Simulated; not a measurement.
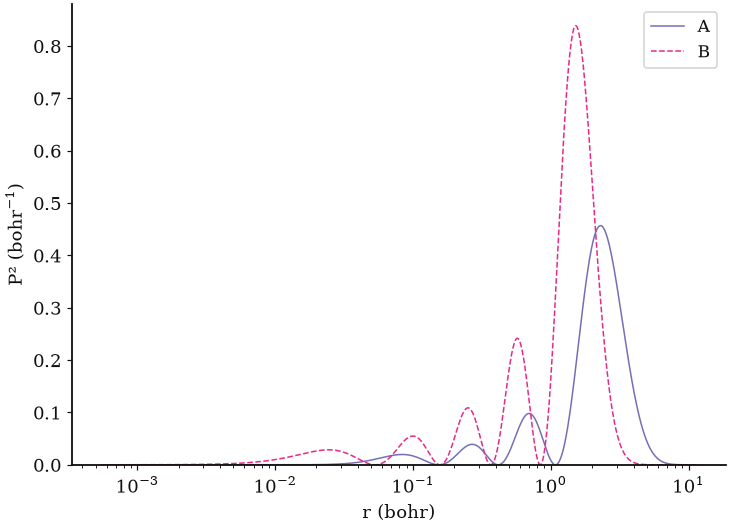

Pa²⁺ (Z = 91, 89 electrons) in the configuration [Rn] 5f2 6d1 (5f5/2: 2, 6d3/2: 1). The calculation used the in-house radial solver at this level: Dirac Kohn-Sham, PBE, spin-unpolarised, spherical densities, point nucleus.

```
Z 91
configuration [Rn] 5f2 6d1 7s0 7p0 6f0 7d0
relativity Dirac
functional pbe,pbe
spin unpolarised
j_filling energy
nucleus point
c 137.035999084
```

Launched within a batch that task.json describes:
```bash
python run_ks.py task.json out
```

The plot shows the radial probability densities P² (large components) of 6d3/2 and 6p1/2.

Which curve belongs to which orbital?

A is 6d3/2; B is 6p1/2. 6p1/2: outer maximum at 1.52 bohr, ⟨r⟩ = 1.69 bohr, 4 nodes, eigenvalue −41.1 eV; 6d3/2: outer maximum at 2.30 bohr, ⟨r⟩ = 2.76 bohr, 3 nodes, eigenvalue −14.2 eV.

The run behind this took 0.33 s of wall time on one thread (processor not recorded).
